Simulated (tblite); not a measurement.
## Ga$_{8}$As$_{8}$H$_{26}$: geometry relaxation (part 1 of 2)

- system: Ga$_{8}$As$_{8}$H$_{26}$
- method: GFN2-xTB geometry optimisation, core atoms held, gas phase (tblite 0.8.0)

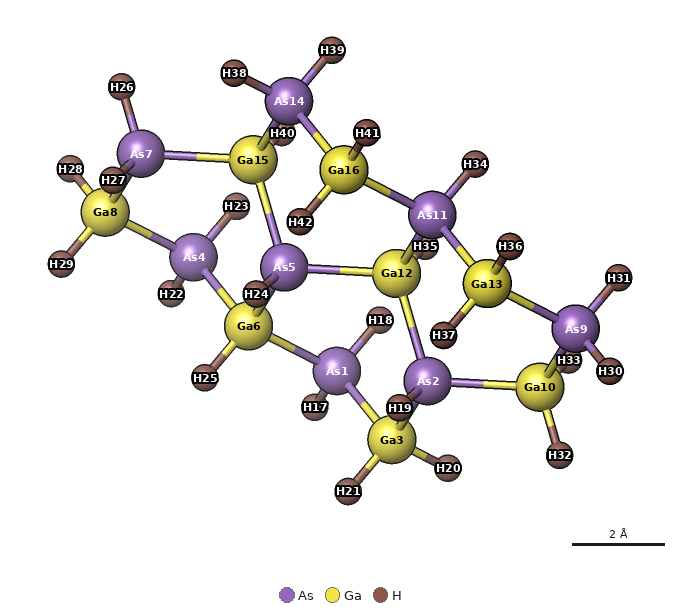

*The structure as given in the input (ball-and-stick view, seen at a tilt; atoms are numbered from 1 in the order of the input). Sticks mark near contacts.*

Bond lengths as drawn: As–Ga 2.45 Å, As–H 1.52 Å and Ga–H 1.55 Å.

### Input file
```
{"job": {"kind": "relax", "xc": "GFN2-xTB", "basis": "xTB"}, "charge": 0, "multiplicity": 1}
As     0.998700     0.578000    -3.670500
As     2.997400    -0.575900    -0.406800
Ga     2.997400    -0.575900    -2.854600
As    -2.998500     0.578000    -3.670500
As    -0.999900    -0.575900    -0.406800
Ga    -0.999900    -0.575900    -2.854600
As    -4.997200    -0.575900    -0.406800
Ga    -4.997200    -0.575900    -2.854600
As     4.996000     0.578000     2.857000
Ga     4.996000     0.578000     0.409200
As     0.998700     0.578000     2.857000
Ga     0.998700     0.578000     0.409200
Ga     2.997400    -0.575900     3.672900
As    -2.998500     0.578000     2.857000
Ga    -2.998500     0.578000     0.409200
Ga    -0.999900    -0.575900     3.672900
H      0.998700     0.578000    -5.190500
H      0.998700     2.011000    -3.163900
H      2.997400    -2.009000     0.099900
H      4.262900     0.154700    -3.371300
H      2.997400    -2.037300    -3.371300
H     -2.998500     0.578000    -5.190500
H     -2.998500     2.011000    -3.163900
H     -0.999900    -2.009000     0.099900
H     -0.999900    -2.037300    -3.371300
H     -6.238300     0.140600     0.099900
H     -4.997200    -2.009000     0.099900
H     -6.262700     0.154700    -3.371300
H     -4.997200    -2.037300    -3.371300
H      6.237100    -0.138600     3.363600
H      4.996000     2.011000     3.363600
H      6.261600    -0.152700    -0.107500
H      4.996000     2.039300    -0.107500
H      0.998700     2.011000     3.363600
H      0.998700     2.039300    -0.107500
H      2.997400    -0.575900     5.222900
H      2.997400    -2.037300     3.156300
H     -4.239600    -0.138600     3.363600
H     -2.998500     2.011000     3.363600
H     -2.998500     2.039300    -0.107500
H     -0.999900    -0.575900     5.222900
H     -0.999900    -2.037300     3.156300
```

The first line tells a small driver script what to run in tblite; the rest is the geometry in Å.

Machine: 2 CPU threads, shared host.

Launch command:
```bash
OMP_NUM_THREADS=2 python <driver script> task.json out
```

### What the program printed
```
step      E/eV     max force
  0   -1133.28350    0.716
  1   -1133.36104    0.663
  2   -1133.82861    0.943
  3   -1133.88815    0.673
  4   -1134.06728    0.226
  5   -1134.13414    0.237
  6   -1134.14496    0.238
  7   -1134.15574    0.223
  8   -1134.16895    0.178
  9   -1134.18433    0.226
 10   -1134.19702    0.265
 11   -1134.20625    0.243
 12   -1134.21744    0.283
 13   -1134.23541    0.285
 14   -1134.25590    0.233
 15   -1134.26865    0.239
 16   -1134.27419    0.156
 17   -1134.27713    0.091
 18   -1134.28020    0.079
 19   -1134.28384    0.132
 20   -1134.28676    0.154
 21   -1134.28937    0.124
 22   -1134.29310    0.122
 23   -1134.29903    0.116
 24   -1134.30542    0.103
 25   -1134.30902    0.104
 26   -1134.31009    0.068
 27   -1134.31065    0.052
 28   -1134.31148    0.053
 29   -1134.31245    0.086
 30   -1134.31337    0.092
 31   -1134.31417    0.073
 32   -1134.31526    0.092
 33   -1134.31704    0.105
 34   -1134.31936    0.102
 35   -1134.32126    0.101
 36   -1134.32224    0.065
 37   -1134.32286    0.047
 38   -1134.32362    0.049
 39   -1134.32442    0.063
 40   -1134.32502    0.057
 41   -1134.32551    0.058
 42   -1134.32625    0.055
 43   -1134.32763    0.057
 44   -1134.32968    0.099
 45   -1134.33172    0.100
 46   -1134.33300    0.067
 47   -1134.33373    0.065
 48   -1134.33470    0.067
 49   -1134.33635    0.101
 50   -1134.33828    0.105
 51   -1134.33957    0.074
 52   -1134.34070    0.070
 53   -1134.34227    0.061
 54   -1134.34389    0.069
 55   -1134.34539    0.083
 56   -1134.34647    0.061
 57   -1134.34726    0.068
 58   -1134.34812    0.068
 59   -1134.34940    0.070
 60   -1134.35177    0.091
 61   -1134.35477    0.107
 62   -1134.35675    0.100
 63   -1134.35825    0.096
 64   -1134.35956    0.073
 65   -1134.36071    0.068
 66   -1134.36143    0.054
 67   -1134.36196    0.041
 68   -1134.36228    0.034
 69   -1134.36271    0.033
 70   -1134.36364    0.051
 71   -1134.36490    0.074
 72   -1134.36609    0.071
 73   -1134.36680    0.058
 74   -1134.36727    0.051
 75   -1134.36774    0.031
 76   -1134.36814    0.028
 77   -1134.36835    0.026
 78   -1134.36846    0.026
 79   -1134.36860    0.026
 80   -1134.36886    0.029
 81   -1134.36925    0.040
 82   -1134.36966    0.043
 83   -1134.36995    0.033
 84   -1134.37015    0.032
 85   -1134.37034    0.023
 86   -1134.37051    0.019
```

### Trajectory as extended XYZ (Å, eV, eV/Å), 12 of the 24 frames kept, from step=0 to step=86
```
42
Properties=species:S:1:pos:R:3:forces:R:3 step=0 energy=-1133.28350
As    0.9987    0.5780   -3.6705    0.2040  -0.2930   0.1450
As    2.9974   -0.5759   -0.4068   -0.0850   0.0150  -0.1170
Ga    2.9974   -0.5759   -2.8546    0.7400  -0.3170   0.0960
As   -2.9985    0.5780   -3.6705   -0.2260  -0.3170   0.1110
As   -0.9999   -0.5759   -0.4068   -0.2920  -0.0360  -0.1010
Ga   -0.9999   -0.5759   -2.8546    0.1890   0.0120  -0.0470
As   -4.9972   -0.5759   -0.4068    0.0410   0.1240  -0.3020
Ga   -4.9972   -0.5759   -2.8546   -0.6760  -0.1560  -0.4720
As    4.9960    0.5780    2.8570   -0.2370  -0.1420  -0.2230
Ga    4.9960    0.5780    0.4092    0.4390   0.0920  -0.3640
As    0.9987    0.5780    2.8570   -0.1960   0.0310   0.0470
Ga    0.9987    0.5780    0.4092    0.5670  -0.2960   0.4650
Ga    2.9974   -0.5759    3.6729   -0.0340  -0.2180   0.5600
As   -2.9985    0.5780    2.8570    0.2220  -0.0270   0.0170
Ga   -2.9985    0.5780    0.4092    0.0270  -0.3130   0.3110
Ga   -0.9999   -0.5759    3.6729    0.5530  -0.1160   0.6020
H     0.9987    0.5780   -5.1905   -0.0810   0.5270   0.4440
H     0.9987    2.0110   -3.1639   -0.0750  -0.1190  -0.6270
H     2.9974   -2.0090    0.0999   -0.0980   0.2250  -0.0640
H     4.2629    0.1547   -3.3713   -0.0100   0.1960  -0.0260
H     2.9974   -2.0373   -3.3713   -0.2560  -0.1050  -0.0790
H    -2.9985    0.5780   -5.1905   -0.0070   0.5160   0.4970
H    -2.9985    2.0110   -3.1639    0.0180  -0.0960  -0.6210
H    -0.9999   -2.0090    0.0999   -0.0470   0.1870  -0.0830
H    -0.9999   -2.0373   -3.3713   -0.0440  -0.1940  -0.1170
H    -6.2383    0.1406    0.0999    0.2140  -0.6390   0.1220
H    -4.9972   -2.0090    0.0999   -0.4300   0.4660   0.1500
H    -6.2627    0.1547   -3.3713   -0.0840   0.2060   0.0520
H    -4.9972   -2.0373   -3.3713    0.2410  -0.1370   0.0350
H     6.2371   -0.1386    3.3636   -0.1700   0.6690   0.1660
H     4.9960    2.0110    3.3636    0.5100  -0.4370   0.1890
H     6.2616   -0.1527   -0.1075    0.0670  -0.1660   0.0130
H     4.9960    2.0393   -0.1075   -0.2000   0.1330  -0.0020
H     0.9987    2.0110    3.3636   -0.0340  -0.1210  -0.0850
H     0.9987    2.0393   -0.1075   -0.1430   0.2680  -0.2950
H     2.9974   -0.5759    5.2229   -0.0200   0.0980   0.1470
H     2.9974   -2.0373    3.1563   -0.0200  -0.0430  -0.2420
H    -4.2396   -0.1386    3.3636    0.1040   0.6380   0.0700
H    -2.9985    2.0110    3.3636   -0.4980  -0.4470   0.0900
H    -2.9985    2.0393   -0.1075    0.0260   0.2890  -0.2480
H    -0.9999   -0.5759    5.2229   -0.1010   0.0950   0.0800
H    -0.9999   -2.0373    3.1563   -0.1030  -0.0510  -0.2920
42
Properties=species:S:1:pos:R:3:forces:R:3 step=2 energy=-1133.82861
As    0.9987    0.5780   -3.6705    0.1870  -0.6680   0.8180
As    2.9974   -0.5759   -0.4068   -0.0500   0.5140  -0.2980
Ga    2.9974   -0.5759   -2.8546    0.8220  -0.3890   0.0010
As   -2.9985    0.5780   -3.6705   -0.2460  -0.6320   1.0210
As   -0.9999   -0.5759   -0.4068   -0.3140   0.3680  -0.2550
Ga   -0.9999   -0.5759   -2.8546    0.1910  -0.2910  -0.1720
As   -4.9972   -0.5759   -0.4068    0.6740   0.3720  -0.8070
Ga   -4.9972   -0.5759   -2.8546   -0.8340  -0.1910  -0.5950
As    4.9960    0.5780    2.8570   -0.7100  -0.2770  -0.5600
Ga    4.9960    0.5780    0.4092    0.5580   0.1800  -0.5140
As    0.9987    0.5780    2.8570   -0.1960  -0.2060  -0.0320
Ga    0.9987    0.5780    0.4092    0.5410   0.2130   0.2400
Ga    2.9974   -0.5759    3.6729   -0.0500  -0.3270   0.7150
As   -2.9985    0.5780    2.8570    0.6460  -0.3230  -0.3790
Ga   -2.9985    0.5780    0.4092    0.0410   0.2110   0.1090
Ga   -0.9999   -0.5759    3.6729    0.5520  -0.2730   0.6220
H     0.9810    0.6904   -5.1065   -0.0850   0.2910  -0.7480
H     0.9821    1.9921   -3.2953   -0.0890   0.4940  -0.1250
H     2.9760   -1.9667    0.0883   -0.0990  -0.3200   0.1200
H     4.2593    0.1956   -3.3765   -0.1020   0.0480   0.0010
H     2.9424   -2.0572   -3.3878   -0.1820   0.1060  -0.0220
H    -3.0000    0.6880   -5.0964   -0.0100   0.2890  -0.8980
H    -2.9945    1.9963   -3.2943    0.0260   0.4450  -0.1380
H    -1.0103   -1.9742    0.0838   -0.0570  -0.2830   0.0730
H    -1.0094   -2.0740   -3.3948   -0.0390   0.1560   0.0140
H    -6.2008    0.0090    0.1294   -0.6560   0.0970   0.3940
H    -5.0887   -1.9180    0.1351   -0.2120  -0.5080   0.3670
H    -6.2779    0.1968   -3.3590    0.1060   0.0030   0.1010
H    -4.9455   -2.0638   -3.3629    0.1580   0.0870   0.0750
H     6.2083   -0.0003    3.4020    0.5750  -0.0390   0.3690
H     5.1048    1.9250    3.4065    0.2580   0.4000   0.3280
H     6.2740   -0.1867   -0.1038   -0.0800  -0.0070   0.0630
H     4.9532    2.0651   -0.1071   -0.1230  -0.0830   0.0560
H     0.9911    1.9886    3.3467   -0.0360   0.1720   0.0310
H     0.9676    2.0895   -0.1687   -0.1160  -0.2260  -0.0750
H     2.9930   -0.5555    5.2512   -0.0150   0.0240  -0.1010
H     2.9932   -2.0442    3.1051   -0.0050   0.1220  -0.1090
H    -4.2244   -0.0062    3.3808   -0.5600   0.0090   0.2410
H    -3.1050    1.9240    3.3855   -0.2880   0.5190   0.2950
H    -2.9930    2.0934   -0.1583    0.0030  -0.2420  -0.0390
H    -1.0219   -0.5562    5.2386   -0.0850   0.0180  -0.0470
H    -1.0223   -2.0454    3.0944   -0.0970   0.1480  -0.1400
42
Properties=species:S:1:pos:R:3:forces:R:3 step=4 energy=-1134.06728
As    0.9987    0.5780   -3.6705    0.1610  -0.1330   0.1120
As    2.9974   -0.5759   -0.4068   -0.0450   0.2650  -0.2030
Ga    2.9974   -0.5759   -2.8546    0.8110  -0.3540   0.0120
As   -2.9985    0.5780   -3.6705   -0.2370  -0.1270   0.1220
As   -0.9999   -0.5759   -0.4068   -0.3120   0.1410  -0.1710
Ga   -0.9999   -0.5759   -2.8546    0.2060  -0.2340  -0.1820
As   -4.9972   -0.5759   -0.4068   -0.0270   0.0810  -0.2480
Ga   -4.9972   -0.5759   -2.8546   -0.8230  -0.1710  -0.5810
As    4.9960    0.5780    2.8570   -0.0960  -0.0420  -0.0910
Ga    4.9960    0.5780    0.4092    0.5400   0.1480  -0.4860
As    0.9987    0.5780    2.8570   -0.1900  -0.0790   0.0100
Ga    0.9987    0.5780    0.4092    0.5360   0.1740   0.2490
Ga    2.9974   -0.5759    3.6729   -0.0460  -0.2760   0.6950
As   -2.9985    0.5780    2.8570    0.0900   0.0620   0.0640
Ga   -2.9985    0.5780    0.4092    0.0270   0.1780   0.1460
Ga   -0.9999   -0.5759    3.6729    0.5500  -0.2330   0.6300
H     0.9717    0.7281   -5.1494   -0.0790   0.1490  -0.0210
H     0.9726    2.0266   -3.3233   -0.0880   0.1080  -0.1420
H     2.9651   -1.9850    0.0958   -0.0930  -0.0750   0.0300
H     4.2508    0.2049   -3.3772   -0.0680   0.0380  -0.0050
H     2.9202   -2.0516   -3.3920   -0.1660   0.0700  -0.0340
H    -3.0010    0.7250   -5.1481   -0.0060   0.1350   0.0130
H    -2.9918    2.0278   -3.3231    0.0260   0.1110  -0.1440
H    -1.0163   -1.9909    0.0870   -0.0540  -0.0800  -0.0020
H    -1.0139   -2.0669   -3.3970   -0.0400   0.0920  -0.0030
H    -6.2437   -0.0029    0.1628   -0.0580  -0.1150   0.1010
H    -5.1174   -1.9427    0.1676   -0.1060  -0.0040   0.1200
H    -6.2719    0.2027   -3.3494    0.0530   0.0060   0.0720
H    -4.9258   -2.0608   -3.3559    0.1410   0.0420   0.0490
H     6.2467    0.0165    3.4350    0.0640   0.1100   0.1040
H     5.1395    1.9427    3.4372    0.1390   0.0110   0.1150
H     6.2694   -0.1918   -0.0983   -0.0530  -0.0070   0.0430
H     4.9375    2.0622   -0.1026   -0.1130  -0.0450   0.0340
H     0.9872    1.9986    3.3466   -0.0350   0.0600  -0.0070
H     0.9540    2.0784   -0.1832   -0.1130  -0.1780  -0.0820
H     2.9912   -0.5510    5.2471   -0.0200   0.0040  -0.0650
H     2.9922   -2.0355    3.0894   -0.0050   0.0870  -0.1060
H    -4.2642    0.0134    3.4009   -0.1330   0.1300   0.0240
H    -3.1419    1.9503    3.4104   -0.1730   0.0260   0.0530
H    -2.9921    2.0817   -0.1686    0.0000  -0.1780  -0.0610
H    -1.0317   -0.5523    5.2371   -0.0720  -0.0040  -0.0290
H    -1.0332   -2.0348    3.0746   -0.0930   0.1070  -0.1360
42
Properties=species:S:1:pos:R:3:forces:R:3 step=6 energy=-1134.14496
As    0.9987    0.5780   -3.6705    0.1230   0.2120  -0.1900
As    2.9974   -0.5759   -0.4068   -0.0360   0.1900  -0.1710
Ga    2.9974   -0.5759   -2.8546    0.8070  -0.3360   0.0040
As   -2.9985    0.5780   -3.6705   -0.2290   0.2120  -0.2040
As   -0.9999   -0.5759   -0.4068   -0.3130   0.0540  -0.1390
Ga   -0.9999   -0.5759   -2.8546    0.2190  -0.2330  -0.2090
As   -4.9972   -0.5759   -0.4068   -0.3560  -0.0860   0.0390
Ga   -4.9972   -0.5759   -2.8546   -0.8320  -0.1610  -0.5880
As    4.9960    0.5780    2.8570    0.2410   0.1300   0.1890
Ga    4.9960    0.5780    0.4092    0.5370   0.1380  -0.4880
As    0.9987    0.5780    2.8570   -0.1860  -0.0280   0.0250
Ga    0.9987    0.5780    0.4092    0.5180   0.2170   0.2070
Ga    2.9974   -0.5759    3.6729   -0.0440  -0.2500   0.6950
As   -2.9985    0.5780    2.8570   -0.2400   0.2750   0.2940
Ga   -2.9985    0.5780    0.4092    0.0200   0.2290   0.1360
Ga   -0.9999   -0.5759    3.6729    0.5440  -0.2310   0.6300
H     0.9571    0.7886   -5.1593   -0.0700  -0.0450   0.1370
H     0.9577    2.0502   -3.3817   -0.0860  -0.0360   0.0040
H     2.9476   -1.9903    0.0993   -0.0870  -0.0130   0.0010
H     4.2409    0.2234   -3.3792   -0.0570  -0.0030  -0.0030
H     2.8832   -2.0494   -3.4006   -0.1320   0.0850  -0.0290
H    -3.0024    0.7839   -5.1606   -0.0050  -0.0610   0.1990
H    -2.9877    2.0505   -3.3819    0.0270  -0.0190   0.0010
H    -1.0256   -1.9972    0.0849   -0.0530  -0.0290  -0.0250
H    -1.0213   -2.0671   -3.4047   -0.0390   0.0970   0.0070
H    -6.2667   -0.0488    0.1978    0.1160  -0.0320  -0.0380
H    -5.1645   -1.9372    0.2042    0.0500   0.0830  -0.0110
H    -6.2692    0.2177   -3.3364    0.0430  -0.0320   0.0530
H    -4.8925   -2.0634   -3.3467    0.1050   0.0510   0.0340
H     6.2689    0.0672    3.4718   -0.0990  -0.0110  -0.0450
H     5.1965    1.9338    3.4740   -0.0460  -0.0460  -0.0220
H     6.2669   -0.2043   -0.0916   -0.0550   0.0240   0.0330
H     4.9106    2.0646   -0.0979   -0.0850  -0.0570   0.0270
H     0.9809    2.0025    3.3418   -0.0340   0.0310  -0.0110
H     0.9315    2.0752   -0.2125   -0.0990  -0.2120  -0.0430
H     2.9878   -0.5427    5.2484   -0.0230  -0.0300  -0.0770
H     2.9903   -2.0271    3.0606   -0.0020   0.0900  -0.0720
H    -4.2939    0.0657    3.4198    0.0130   0.0230  -0.0990
H    -3.2015    1.9479    3.4352   -0.0040  -0.0580  -0.0750
H    -2.9901    2.0792   -0.1915   -0.0080  -0.2030  -0.0410
H    -1.0474   -0.5450    5.2385   -0.0540  -0.0390  -0.0410
H    -1.0508   -2.0244    3.0390   -0.0850   0.1140  -0.0930
42
Properties=species:S:1:pos:R:3:forces:R:3 step=8 energy=-1134.16895
As    0.9987    0.5780   -3.6705    0.1000   0.2290  -0.0850
As    2.9974   -0.5759   -0.4068   -0.0430   0.1770  -0.1640
Ga    2.9974   -0.5759   -2.8546    0.7680  -0.3110   0.0200
As   -2.9985    0.5780   -3.6705   -0.2250   0.2340  -0.0160
As   -0.9999   -0.5759   -0.4068   -0.3150   0.0250  -0.1290
Ga   -0.9999   -0.5759   -2.8546    0.2230  -0.1890  -0.1940
As   -4.9972   -0.5759   -0.4068   -0.2690  -0.0810   0.0010
Ga   -4.9972   -0.5759   -2.8546   -0.7860  -0.1490  -0.5580
As    4.9960    0.5780    2.8570    0.1940   0.1470   0.1750
Ga    4.9960    0.5780    0.4092    0.4950   0.1210  -0.4600
As    0.9987    0.5780    2.8570   -0.1870   0.0000   0.0290
Ga    0.9987    0.5780    0.4092    0.5000   0.1540   0.2020
Ga    2.9974   -0.5759    3.6729   -0.0410  -0.2170   0.6460
As   -2.9985    0.5780    2.8570   -0.2400   0.2610   0.2630
Ga   -2.9985    0.5780    0.4092    0.0230   0.1680   0.1460
Ga   -0.9999   -0.5759    3.6729    0.5320  -0.2080   0.6000
H     0.9459    0.8047   -5.1448   -0.0670  -0.0890  -0.0360
H     0.9449    2.0513   -3.4022   -0.0840  -0.0050   0.0770
H     2.9340   -1.9902    0.0996   -0.0780  -0.0080  -0.0040
H     4.2331    0.2297   -3.3804   -0.0310  -0.0090  -0.0100
H     2.8587   -2.0420   -3.4064   -0.1130   0.0620  -0.0330
H    -3.0034    0.7980   -5.1408   -0.0070  -0.0940  -0.0540
H    -2.9839    2.0532   -3.4028    0.0260  -0.0050   0.0720
H    -1.0335   -1.9994    0.0811   -0.0490  -0.0200  -0.0300
H    -1.0273   -2.0602   -3.4073   -0.0380   0.0570  -0.0040
H    -6.2597   -0.0696    0.2044   -0.0040   0.0810  -0.0050
H    -5.1758   -1.9235    0.2139    0.0920  -0.0340   0.0010
H    -6.2655    0.2207   -3.3276    0.0120  -0.0300   0.0330
H    -4.8717   -2.0608   -3.3409    0.0860   0.0330   0.0200
H     6.2635    0.0855    3.4785   -0.0110  -0.1130  -0.0280
H     5.2114    1.9228    3.4831   -0.0960   0.0380  -0.0260
H     6.2619   -0.2069   -0.0867   -0.0240   0.0200   0.0170
H     4.8936    2.0613   -0.0943   -0.0710  -0.0340   0.0150
H     0.9757    2.0050    3.3386   -0.0320   0.0150  -0.0140
H     0.9149    2.0574   -0.2273   -0.0900  -0.1460  -0.0470
H     2.9845   -0.5425    5.2433   -0.0220  -0.0410  -0.0370
H     2.9893   -2.0170    3.0440   -0.0020   0.0650  -0.0630
H    -4.2991    0.0873    3.4157   -0.0340  -0.0620  -0.0960
H    -3.2219    1.9375    3.4352    0.0370   0.0570  -0.0610
H    -2.9902    2.0627   -0.2039   -0.0130  -0.1310  -0.0530
H    -1.0575   -0.5459    5.2359   -0.0430  -0.0500  -0.0240
H    -1.0643   -2.0117    3.0181   -0.0750   0.0850  -0.0810
```

Time and hardware: the GFN2-xTB geometry optimisation behind this (42 atoms in its input) needed 17 s of wall time on 2 threads of Intel Xeon Platinum 8488C, with a peak memory of 0.16 GiB. The machine was shared with other jobs.
